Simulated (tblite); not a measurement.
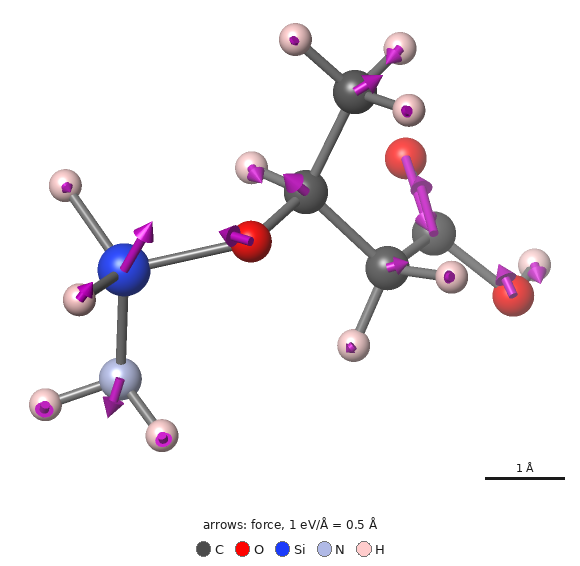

Starting geometry of C4H11NO3Si with the computed forces as purple arrows. Style: ball-and-stick. Shown at a tilt.

All numbers below come from GFN2-xTB geometry optimisation, gas phase (tblite 0.8.0). 

What follows when this structure is relaxed?

It isn't relaxed: the largest force vector, on an O atom, is 2.53 eV/Å. The final displacements have little in common with the starting forces (cosine between the two patterns 0.09). The largest move after the best rigid fit is that of an H atom, 0.82 Å. Largest moves by element: H 0.82 Å, O 0.54 Å, N 0.46 Å, C 0.40 Å, Si 0.16 Å. Near-neighbour distances that change, for instance: O–Si 1.660 → 1.618 Å, C–O 1.436 → 1.399 Å, C–O 1.237 → 1.201 Å, N–Si 1.699 → 1.734 Å. Among the angles between lasting bonds that change: O–Si–H 110.9° → 98.0°, N–Si–H 106.6° → 117.3°, C–O–Si 120.3° → 130.7°. Groups turn about C–O by about 45°. The energy falls by 0.469 eV in 148 geometry steps. The run took 1.2 s on 1 thread of Arm Neoverse V1, with other jobs on the host.
